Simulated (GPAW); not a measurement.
# SnCl2 (1T monolayer): G0W0 with GPAW, start to end

Wanted: ground state, empty states, screening and self-energy for SnCl2 (1T monolayer).

Main program and level: GPAW 26.7.0; LDA and many-body steps on it, plane waves.

## (1) The structure

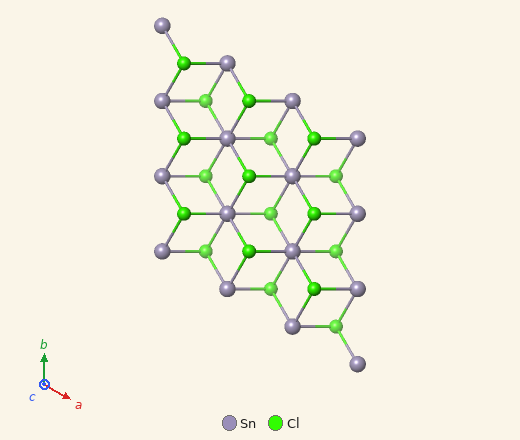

The starting structure, seen from above (tin purple, chlorine green). 3×3×1 cells are drawn. Some periodic images of atoms are drawn too.

The cell holds 3 atoms: 1 Sn and 2 Cl. Cell: a = 3.498 Å, b = 3.498 Å, c = 13.800 Å, α = 90.0°, β = 90.0°, γ = 120.0°. Vacuum lies along c.

The start is a generated structure, not a measured one.

## (2) Relaxation

This step: GPAW 26.7.0; DFT, LDA, plane waves, PAW.

Gaps follow bond lengths, so the structure is brought to rest first.

run.py reads:

```python
import json
import numpy as np
from gpaw.mpi import world
from ase import Atoms
from ase.constraints import FixSymmetry
from ase.filters import FrechetCellFilter
from ase.optimize import BFGS
from gpaw import GPAW, PW, FermiDirac

atoms = Atoms(['Sn', 'Cl', 'Cl'],
    cell=[[3.4976588000, 0.0000000000, 0.0000000000],
      [-1.7488294000, 3.0290613746, 0.0000000000],
      [0.0000000000, 0.0000000000, 13.8000000000]],
    scaled_positions=[[0.0000000000, 0.0000000000, 0.5000000000],
      [0.3333333333, 0.6666666667, 0.6029878101],
      [0.6666666667, 0.3333333333, 0.3970121899]],
    pbc=(True, True, False))
atoms.set_constraint(FixSymmetry(atoms))
atoms.calc = GPAW(mode=PW(550),
    xc='LDA',
    kpts={'size': (9, 9, 1), 'gamma': True},
    occupations=FermiDirac(0.02),
    convergence={'density': 1e-5},
    txt='relax.txt')
steps = []
opt = BFGS(FrechetCellFilter(atoms, mask=[1, 1, 0, 0, 0, 1]), logfile='bfgs.log')
opt.attach(lambda: steps.append([atoms.get_potential_energy(), atoms.cell[:], atoms.positions.copy(), atoms.get_forces()]))
converged = opt.run(fmax=0.03, steps=50)
res = {'converged': bool(converged), 'steps': steps, 'cell': atoms.cell[:], 'frac': atoms.get_scaled_positions()}

if world.rank == 0:
    with open('result.json', 'w') as f:
        json.dump(res, f, default=lambda x: x.tolist())
```

Started as:

```
mpirun -n 4 gpaw python run.py
```

Numbers of over 12 decimals in the logs are rounded to 6 here.

The program printed:

```text
Step     Time          Energy          fmax
BFGS:    0        -9.517355        4.740421
BFGS:    1       -10.464265        3.426065
BFGS:    2       -11.656669        0.998110
[...]
BFGS:   10       -11.858300        0.034119
BFGS:   11       -11.858149        0.002907
```

It took 73 s on 4 MPI ranks of Arm Neoverse V1, shared host; peak memory 1.1 GiB.

The steps of the relaxation:

```csv
step,energy less that of the first step (eV),largest force (eV/Å)
1,0.0000,4.0211
2,-0.9469,2.8262
3,-2.1393,0.5529
4,-2.2521,0.0044
5,-2.2675,0.1903
6,-2.2711,0.2328
7,-2.2812,0.2968
8,-2.2969,0.3255
9,-2.3188,0.2774
10,-2.3356,0.1482
11,-2.3409,0.0219
12,-2.3408,0.0001
```

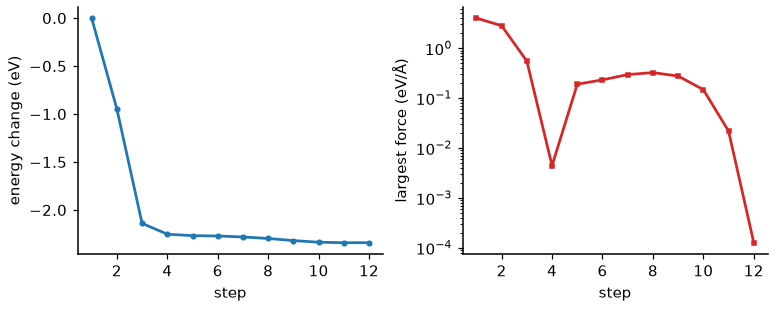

Energy and largest force along the relaxation.

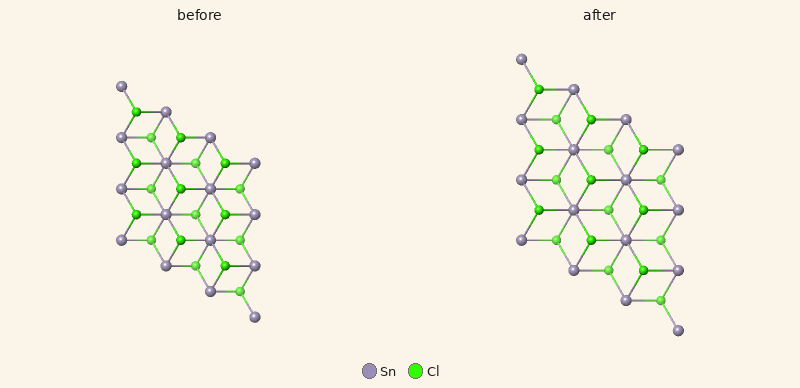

Before and after, at one scale.

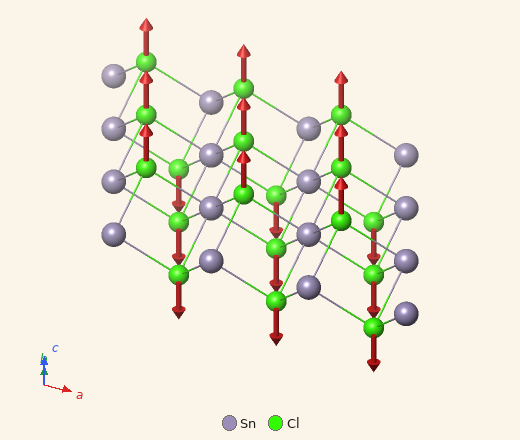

Displacements in the relaxation, exaggerated; the longest in the cell stands for 0.08 Å. 3×3×1 cells are drawn. Some periodic images of atoms are drawn too.

The atoms that moved most (Å):

| atom | dx | dy | dz | length |
| --- | --- | --- | --- | --- |
| Cl3 | 0.000 | 0.000 | -0.080 | 0.080 |
| Cl2 | 0.000 | 0.000 | 0.080 | 0.080 |

The relaxed structure:

```cif
data_structure
_symmetry_space_group_name_H-M 'P 1'
_symmetry_Int_Tables_number 1
_cell_length_a 4.1129
_cell_length_b 4.1129
_cell_length_c 13.8000
_cell_angle_alpha 90.000
_cell_angle_beta 90.000
_cell_angle_gamma 120.000
_cell_volume 202.16
loop_
_atom_site_label
_atom_site_type_symbol
_atom_site_fract_x
_atom_site_fract_y
_atom_site_fract_z
_atom_site_occupancy
Sn1 Sn 0.00000 0.00000 0.50000 1
Cl2 Cl 0.33333 0.66667 0.60879 1
Cl3 Cl 0.66667 0.33333 0.39121 1
```

## (3) Ground state

The ground-state density comes first.

run.py reads:

```python
import json
import numpy as np
from gpaw.mpi import world
from ase import Atoms
from gpaw import GPAW, PW, FermiDirac

atoms = Atoms(['Sn', 'Cl', 'Cl'],
    cell=[[4.1128745548, 0.0000000000, 0.0000000000],
      [-2.0564372774, 3.5618538471, 0.0000000000],
      [0.0000000000, 0.0000000000, 13.8000000000]],
    scaled_positions=[[0.0000000000, 0.0000000000, 0.5000000000],
      [0.3333333333, 0.6666666667, 0.6087908546],
      [0.6666666667, 0.3333333333, 0.3912091454]],
    pbc=(True, True, False))
calc = GPAW(mode=PW(450),
    xc='LDA',
    kpts={'size': (9, 9, 1), 'gamma': True},
    occupations=FermiDirac(0.001),
    nbands=-7,
    convergence={'density': 1e-6, 'bands': -3},
    maxiter=100,
    txt='gs.txt')
atoms.calc = calc
res = {'energy': atoms.get_potential_energy()}
kpts = calc.get_ibz_k_points()
res['kpts'] = kpts
res['eigenvalues'] = [calc.get_eigenvalues(kpt=k) for k in range(len(kpts))]
res['n_electrons'] = calc.get_number_of_electrons()
calc.write('gs.gpw')

if world.rank == 0:
    with open('result.json', 'w') as f:
        json.dump(res, f, default=lambda x: x.tolist())
```

Started as:

```
mpirun -n 4 gpaw python run.py
```

The program printed:

```text
__  _  _
 | _ |_)|_||  |
 |__||  | ||/\| - 26.7.0

Input parameters:
  mode=PW(ecut=450.000000),
  convergence={'density': 1e-06, 'bands': -3},
  kpts=MonkhorstPack(size=(9, 9, 1), gamma=True),
  maxiter=100,
  nbands=-7,
  occupations=Occupations(name='fermi-dirac', width=0.001, fixmagmom=False),
  xc=XC(name='LDA')
  [... matrices ...]
Diagonalizing LCAO Hamiltonian
Converting LCAO to pw mode

         Cl

       Sn
             Cl

Atoms  # Å, Bohr magnetons
|   | symbol |         x |        y |        z |    initial magnetic moments |
| 0 |     Sn |  0.000000 | 0.000000 | 6.900000 | ( 0.0000,  0.0000,  0.0000) |
| 1 |     Cl | -0.000000 | 2.374569 | 8.401314 | ( 0.0000,  0.0000,  0.0000) |
| 2 |     Cl |  2.056437 | 1.187285 | 5.398686 | ( 0.0000,  0.0000,  0.0000) |

Unit cell  # Å
| periodic |         x |        y |         z |   lengths |     angles |
|      yes |  4.112875 | 0.000000 |  0.000000 |  4.112875 |  90.000000 |
|      yes | -2.056437 | 3.561854 |  0.000000 |  4.112875 |  90.000000 |
|       no |  0.000000 | 0.000000 | 13.800000 | 13.800000 | 120.000000 |

Number of symmetries: 12
Symmetry operations  # r_c * U_cc + t_c -> r_c
|    | kind |            matrix            |
|  0 |  σ   |  1, 1, 0,  0,-1, 0,  0, 0, 1 |
|  1 |  S6  |  1, 1, 0, -1, 0, 0,  0, 0,-1 |
|  2 |  E   |  1, 0, 0,  0, 1, 0,  0, 0, 1 |
|  3 |  C2  |  1, 0, 0, -1,-1, 0,  0, 0,-1 |
|  4 |  C2  |  0, 1, 0,  1, 0, 0,  0, 0,-1 |
|  5 |  C3  |  0, 1, 0, -1,-1, 0,  0, 0, 1 |
|  6 |  S6  |  0,-1, 0,  1, 1, 0,  0, 0,-1 |
|  7 |  σ   |  0,-1, 0, -1, 0, 0,  0, 0, 1 |
|  8 |  σ   | -1, 0, 0,  1, 1, 0,  0, 0, 1 |
|  9 |  i   | -1, 0, 0,  0,-1, 0,  0, 0,-1 |
| 10 |  C3  | -1,-1, 0,  1, 0, 0,  0, 0, 1 |
| 11 |  C2  | -1,-1, 0,  0, 1, 0,  0, 0,-1 |

BZ-sampling:
  Number of BZ points: 81
  Number of IBZ points: 12

  Monkhorst-Pack size: [9, 9, 1]
  Monkhorst-Pack shift: [0, 0, 0]

K-points  # in reciprocal-cell coordinates
|     |                                coordinates |     weight |
|   0 | (  0.00000000,   0.00000000,   0.00000000) | 0.01234568 |
|   1 | (  0.11111111,   0.00000000,   0.00000000) | 0.07407407 |
|   2 | (  0.22222222,  -0.11111111,   0.00000000) | 0.07407407 |
|   3 | (  0.22222222,   0.00000000,   0.00000000) | 0.07407407 |
|   4 | (  0.33333333,  -0.11111111,   0.00000000) | 0.14814815 |
|   5 | (  0.33333333,   0.00000000,   0.00000000) | 0.07407407 |
|   6 | (  0.33333333,   0.33333333,   0.00000000) | 0.02469136 |
|   7 | (  0.44444444,  -0.22222222,   0.00000000) | 0.07407407 |
|   8 | (  0.44444444,  -0.11111111,   0.00000000) | 0.14814815 |
|   9 | (  0.44444444,   0.00000000,   0.00000000) | 0.07407407 |
| ... |                                            |            |
|  11 | (  0.44444444,   0.44444444,   0.00000000) | 0.07407407 |

Plane wave coefficients: 4425
Cutoff: 450.000000 eV

Spin-components: 1 (collinear spins)
Bands:           21
Projectors:      16
Spin-degeneracy: 2
Datatype:        complex128

  Storage: CPU
  Wave functions: 17_486_784 bytes (4_371_696 per core)
  Projectors: 19_152_192 bytes (4_788_048 per core)
  [... matrices ...]
Parallelization:
  kpt:    4
  domain: 1
  band:   1

Density:
  Valence electrons: 28.0
  Components: 1
  Grid points: [21 21 70]
  Charge: 0.0  # |e|

Potential:
  Grid points: [21 21 70]

species:
  Sn:
    name:    Tin
    Z:       50.0
    valence: 14
    core:    36
    charge:  0.0  # [|e|]
    compensation charges:
      type: gauss
      rc: 0.38  # [Å]
      lmax: 2
    cutoffs:
      filter: 2.23  # [Å]
      core: 2.35  # [Å]
    projectors
    | kind |    occ | energy [eV] | rcut [Å] |
    |   5s |  2.000 |     -10.799 |    1.201 |
    |   5p |  2.000 |      -3.869 |    1.270 |
    |   4d | 10.000 |     -25.910 |    1.185 |
    |    s |        |      16.413 |    1.201 |
    |    p |        |      23.342 |    1.270 |
    |    d |        |       1.302 |    1.185 |

    Using partial waves for Sn as LCAO basis

  Cl:
    name:    Chlorine
    Z:       17.0
    valence: 7
    core:    10
    charge:  0.0  # [|e|]
    compensation charges:
      type: gauss
      rc: 0.25  # [Å]
      lmax: 2
    cutoffs:
      filter: 1.40  # [Å]
      core: 1.49  # [Å]
    projectors
    | kind |    occ | energy [eV] | rcut [Å] |
    |   3s |  2.000 |     -20.688 |    0.794 |
    |   3p |  5.000 |      -8.701 |    0.794 |
    |    s |        |       6.523 |    0.794 |
    |    p |        |      18.511 |    0.794 |
    |    d |        |       0.000 |    0.794 |

    Using partial waves for Cl as LCAO basis

Reference energy: -192903.846078  # eV

eigensolver:
  PPCG
  Converge bands: -3
  niter=2

density mixing:
  MSR1-Mixer
  Pratt-step length: 0.05
  Maximum mixing coefficient: 0.75
  Old densities: 10
  SVD Regularization: 0.005
  Good broyden scale: 1.0
  Trust region scale: 1.0
  Backstep threshold: 4.0
  History deletion threshold: 6.0
  Fourier metric: weight=20.0, sigma=0.015

occupation numbers:
  Fermi-Dirac:
    width: 0.0010  # eV

poisson solver:
  ecut: 3600.000000  # eV

xc functional:
  name: None

Initialization done in: 0.867 s

convergence criteria:
- Maximum integral of absolute [dens]ity change: 1e-06 electrons / valence electron
- Maximum [total energy] change in last 3 cyles: 0.0005 eV / valence electron
- Maximum integral of absolute [eigenst]ate change: 4e-08 eV^2 / valence electron
maximum number of iterations: 100

SCF iterations
|iter     |     time |      energy | eigst |  dens |
|iter:   1|  |  -12.175690 | +1.32 |       |
|iter:   2|  |  -12.097604 | +0.13 | -1.28 |
|iter:   3|  |  -11.798000 | -1.03 | -1.33 |
|iter:   4|  |  -11.786787 | -2.11 | -1.80 |
|iter:   5|  |  -11.785885c| -3.13 | -2.17 |
|iter:   6|  |  -11.785836c| -4.06 | -2.95 |
|iter:   7|  |  -11.785835c| -4.99 | -3.57 |
|iter:   8|  |  -11.785835c| -5.86 | -4.24 |
|iter:   9|  |  -11.785835c| -6.56 | -4.97 |
|iter:  10|  |  -11.785835c| -7.40c| -5.55 |
|iter:  11|  |  -11.785835c| -7.94c| -6.10c|

Converged in 11 steps
SCF loop duration: 5.538 s (0.503 s/step)
Energy contributions relative to reference atoms: (reference = -192903.846078)
  [... matrices ...]
Energy contributions:
  Kinetic:          14.772983
  Coulomb:         -15.592427
  Zero:              0.004281
  External:          0.000000
  Xc:              -10.970673
  Entropy:          -0.000000
  Spinorbit:         0.000000
  ----------------------------
  Free energy:     -11.785835
  Extrapolated:    -11.785835

dipole moment: (-7.045642, -12.203410, 0.000024)  # |e|*Ang

Fermi level: -1.477
Eigenvalues  # (at kpt = [0.000, 0.000, 0.000])
| band index |      eig [eV] | occ [0-2] |
|          0 |       -23.410 |     2.000 |
|        ... |               |           |
|          6 |       -17.158 |     2.000 |
|          7 |        -8.919 |     2.000 |
|          8 |        -5.301 |     2.000 |
|          9 |        -5.301 |     2.000 |
|         10 |        -5.171 |     2.000 |
|         11 |        -5.171 |     2.000 |
|         12 |        -5.080 |     2.000 |
|         13 |        -3.755 |     2.000 |
|         14 |        -0.843 |     0.000 |
|         15 |         1.061 |     0.000 |
|         16 |         1.061 |     0.000 |
|         17 |         3.119 |     0.000 |
|         18 |         3.662 |     0.000 |
|         19 |         4.826 |     0.000 |
|         20 |         5.821 |     0.000 |

Gap: 2.116 eV
Transition (v -> c):
  (s=0, k=6, n=13, [0.33, 0.33, 0.00]) -> (s=0, k=0, n=14, [0.00, 0.00, 0.00])
Direct/indirect transitions are different
Direct gap: 2.913 eV
Transition at: (s=0, k=0, n=13, [0.00, 0.00, 0.00])
vacuum-level: 3.749  # V
# Writing to gs.gpw (mode='')
  [... matrices ...]
```

Elapsed: 8.2 s, on 4 MPI ranks; peak memory 0.74 GiB; 32 s of CPU time.

This step gave:

- total energy: -11.79 eV
- gap: 2.116 eV
- k of the valence top: 0.3333, 0.3333, 0
- k of the conduction bottom: 0, 0, 0
- least direct gap: 2.913 eV

The gap is indirect, with the least direct gap 0.80 eV higher.

## (4) Empty states on the mesh, 6×6×1 mesh, 338 bands

The sums over transitions need many empty states on a uniform mesh; this step solves for them.

run.py reads:

```python
import json
import numpy as np
from gpaw.mpi import world
from gpaw import GPAW

calc = GPAW('gs.gpw').fixed_density(kpts={'size': (6, 6, 1), 'gamma': True},
    parallel={'domain': 1, 'band': 1},
    txt='nscf.txt')
calc.diagonalize_full_hamiltonian(nbands=338)
calc.write('full.gpw', mode='all')
res = {}
kpts = calc.get_ibz_k_points()
res['kpts'] = kpts
res['eigenvalues'] = [calc.get_eigenvalues(kpt=k) for k in range(len(kpts))]
res['n_electrons'] = calc.get_number_of_electrons()

if world.rank == 0:
    with open('result.json', 'w') as f:
        json.dump(res, f, default=lambda x: x.tolist())
```

Started as:

```
mpirun -n 4 gpaw python run.py
```

The program printed:

```text
Diagonalizing LCAO Hamiltonian
Converting LCAO to pw mode
convergence criteria:
- Maximum integral of absolute [eigenst]ate change: 4e-08 eV^2 / valence electron
maximum number of iterations: 100

SCF iterations
|iter     |     time |      energy | eigst |  dens |
|iter:   1|  |             | +1.20 |       |
|iter:   2|  |             | +0.02 |       |
|iter:   3|  |             | -1.05 |       |
[...]
|iter:  10|  |             | -6.24 |       |
|iter:  11|  |             | -6.85 |       |
|iter:  12|  |             | -7.60c|       |
SCF steps: 12
  __  _  _
 | _ |_)|_||  |
 |__||  | ||/\| - 26.7.0

Input parameters:
  mode=PW(ecut=450.000000),
  convergence={'density': 1e-06, 'bands': -3},
  gpts=array([21, 21, 70]),
  kpts=MonkhorstPack(size=(6, 6, 1), gamma=True),
  maxiter=100,
  nbands=21,
  occupations=Occupations(name='fermi-dirac', width=0.001, fixmagmom=False),
  parallel={'domain': 1, 'band': 1},
  xc=XC(name='LDA')
Matrix size: 4337x4337
# Writing to full.gpw (mode='all')
  [... matrices ...]

timing:  # [seconds]
  Total: 146.206  # ━━━━━━━━━━━━━━━━━━━━━━━━━━━━━━━━━━━━━━━━━━━━━━━━━━━━━━━━━
```

The job ended after 2.5 min (4 MPI ranks; peak memory 6.3 GiB; 10 min of CPU time).

Numbers from this step:

```
gap                                                           : 2.116 eV
k of the valence top                                          : 0.3333, 0.3333, 0
k of the conduction bottom                                    : 0, 0, 0
least direct gap                                              : 2.913 eV
k points computed                                             : 7
lowest point of the top converged band, above the valence top : 79.5125 eV
```

On this mesh the gap is 2.116 eV.

(Continued in part 2 of 2.)

[Paths, hosts, dates, memory and timing lines, banners, echoed tables and standing remarks are left out of the program output.]

[Logs are printed without paths, hosts, clocks, repeated set-up lines and the standing remarks that a program may print on its own settings, such as how far it seeks lower states.]

[Runs of the session that timed out or met a known fault of the program may be left out.]

[Hosts, paths, dates, database ids (printed as entryN), source tags and the programs' standing remarks are cut or masked in the printed files.]
